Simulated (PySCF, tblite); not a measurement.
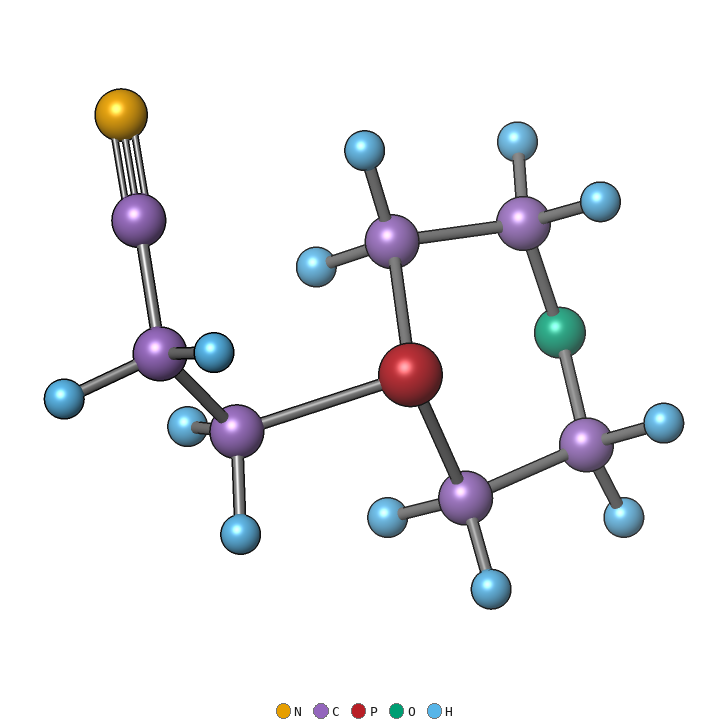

The picture shows a molecular structure as a ball-and-stick model. Double and triple bonds are drawn as two and three sticks.

The computed structure is the end point of a GFN2-xTB optimisation. A GFN2-xTB frequency run at this geometry shows a minimum.

Question: Give the formula.

Answer: C₇H₁₂NOP, 22 atoms: 7 carbon, 12 hydrogen, 1 nitrogen, 1 oxygen and 1 phosphorus.

Question: Name some functional groups or characteristic bonds that it holds.

Answer: Among them: ether, nitrile.

Question: Count the bonded pairs by element.

Answer: 12 C–H, 4 C–C, 3 C–P, 2 C–O, 1 C–N.

Question: Does it have rings?

Answer: Independent rings (smallest set): 1 of 6 members.

Question: Which point group does it belong to?

Answer: C1.

More results for the same structure follow; atom numbers are the same in all pictures, views and colours differ.

**Electronic properties**

A GFN2-xTB frequency run at this geometry shows a minimum. Level of theory: PBE0/pcSseg-1, gas phase (PySCF 2.14.0).

Question: Estimate the dipole moment.

Answer: 3.89 D.

Question: Estimate the HOMO energy (Kohn–Sham orbital).

Answer: −7.00 eV.

Question: Estimate the LUMO energy (Kohn–Sham orbital).

Answer: 0.26 eV.

**NMR shielding**

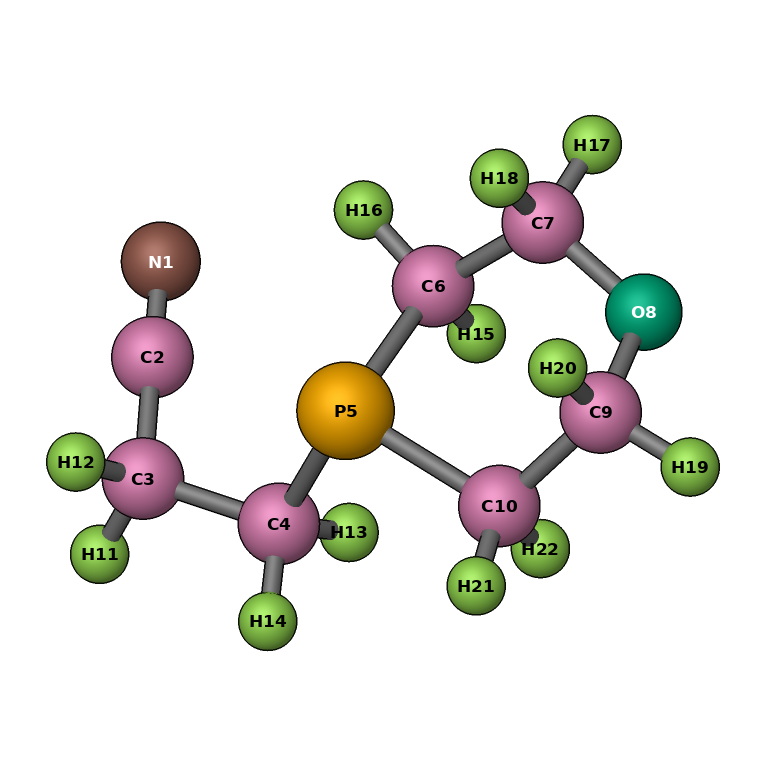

A GFN2-xTB frequency run at this geometry shows a minimum. Level of theory: GIAO PBE0/pcSseg-1 NMR shielding, non-relativistic, gas phase (PySCF 2.14.0). Principal shieldings σ11 ≤ σ22 ≤ σ33, span Ω = σ33 − σ11, skew κ = 3(σiso − σ22)/Ω.

Give the shielding tensors of the P atoms.

| atom | σ11 | σ22 | σ33 | σiso | Ω | κ |
| --- | --- | --- | --- | --- | --- | --- |
| P5 | 336.9 | 367.4 | 444.1 | 382.8 | 107.2 | 0.43 |

Shieldings and span in ppm.

**Charges**

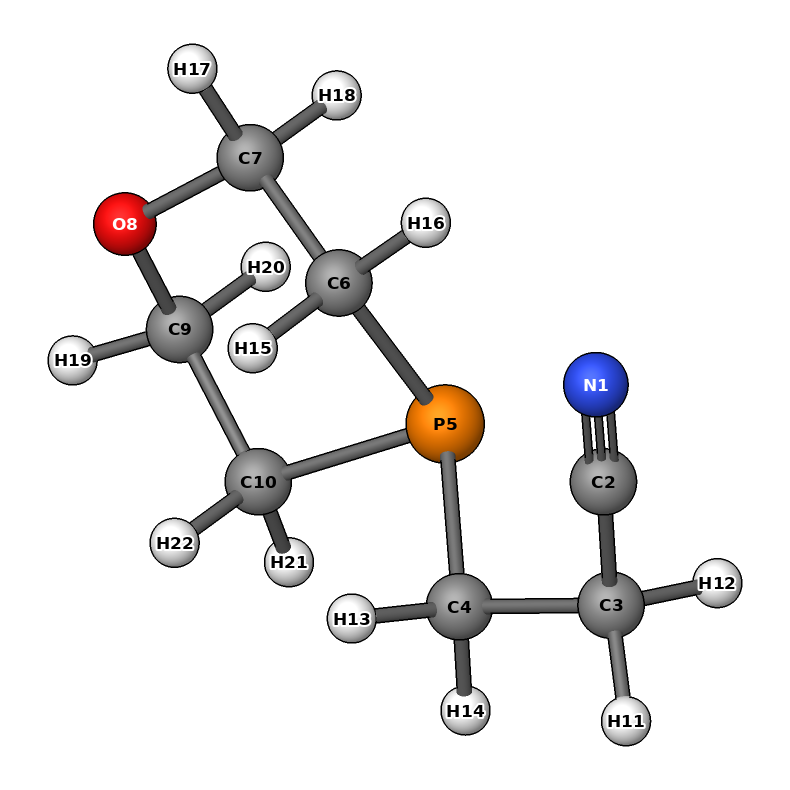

The questions are on IAO charges. A GFN2-xTB frequency run at this geometry shows a minimum. Method: PBE0/pcSseg-1, gas phase (PySCF 2.14.0).

Question: Which atom carries the highest charge (most positive or least negative)?

Answer: P5 (0.46 e).

Question: And the lowest?

Answer: C6, C10 (−0.46 e).

Give the IAO charges atom by atom.

```tsv
atom	value (e)
N1	−0.25
C2	0.14
C3	−0.29
C4	−0.42
P5	0.46
C6	−0.46
C7	−0.05
O8	−0.40
C9	−0.05
C10	−0.46
H11	0.18
H12	0.18
H13	0.14
H14	0.15
H15	0.14
H16	0.16
H17	0.16
H18	0.12
H19	0.15
H20	0.11
H21	0.15
H22	0.14
```

**Ring current**

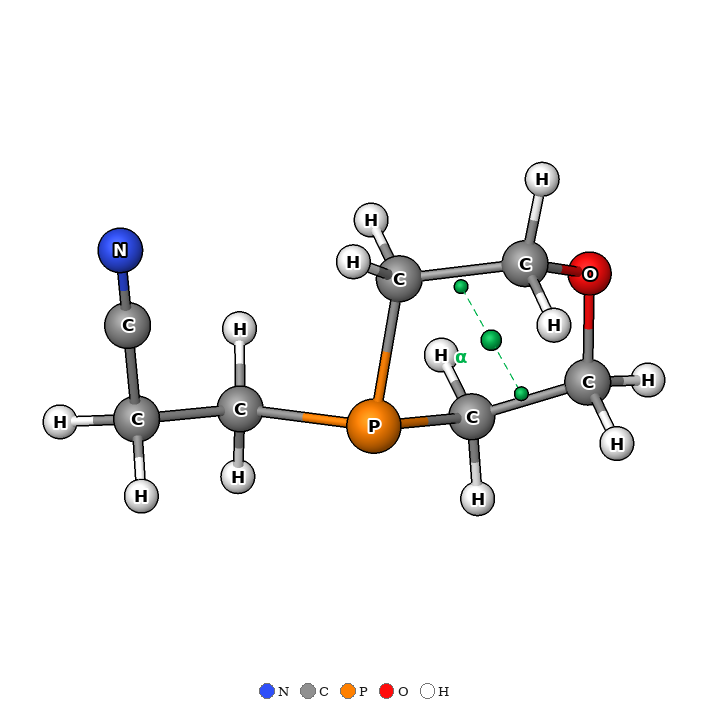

The small points mark where nucleus-independent chemical shifts (NICS) were computed: at the centre of each lettered ring and 1 Å above and below it. A GFN2-xTB frequency run at this geometry shows a minimum. Properties computed with GIAO PBE0/pcSseg-1 NMR shielding, non-relativistic, gas phase (PySCF 2.14.0).

Give NICS(0), NICS(1) and the out-of-plane component NICS(1)zz for each ring (means of the two sides).

```tsv
ring	members	NICS(0)	NICS(1)	NICS(1)zz
α	C4OP	−2.9	−2.2	3.4
```

Values in ppm.

Question: What do the values say about the ring currents?

Answer: Ring α: weak, as in a non-aromatic ring. NICS is one index among several.

The geometry is semi-empirical. Around P such bond lengths and angles can be off by a tenth of an ångström or more and by several degrees, and values that hang on the shape move with them.

Wall times with 22 atoms in the input: PBE0/pcSseg-1 NMR shielding in PySCF, 54 s, on one thread of Arm Neoverse V1. The hosts were shared with other jobs, which can slow a run.
